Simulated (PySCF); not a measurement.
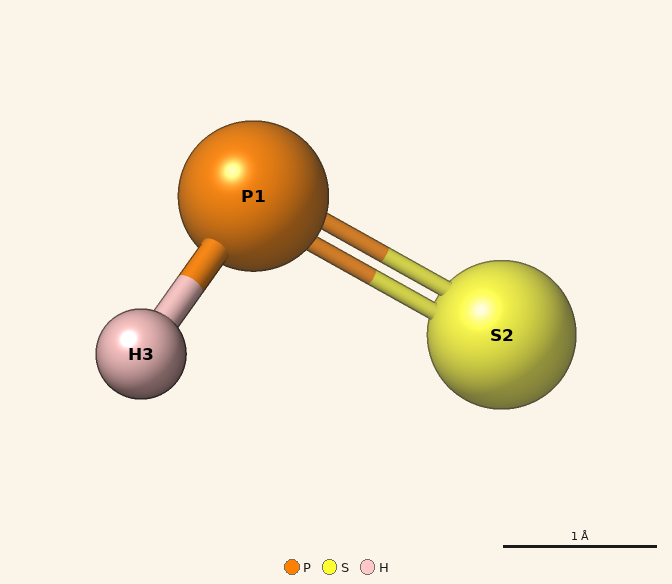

Orthographic view. Distant atoms are faded towards the background colour. Computed geometry: PBE0-D3(BJ)/def2-SVP optimisation. No frequency run is at hand to confirm it as a minimum.

Write a MOL file (V2000) with the atoms in numerical order, bonds sorted by atom number with the orders drawn, and coordinates in the frame of the picture: x right, y up, z towards the viewer, origin at the mean position.

```
HPS
                    3D

  3  2  0  0  0  0  0  0  0  0999 V2000
   -0.3000    0.6500   -0.0700 P   0  0  0  0  0  0  0  0  0  0  0  0
    1.3300   -0.2600   -0.5600 S   0  0  0  0  0  0  0  0  0  0  0  0
   -1.0400   -0.3900    0.6300 H   0  0  0  0  0  0  0  0  0  0  0  0
  1  2  2  0
  1  3  1  0
M  END
```

Run time: the PBE0-D3(BJ)/def2-SVP geometry optimisation behind this (3 atoms in its input) took 2.2 s (wall time) on one thread (processor not recorded).
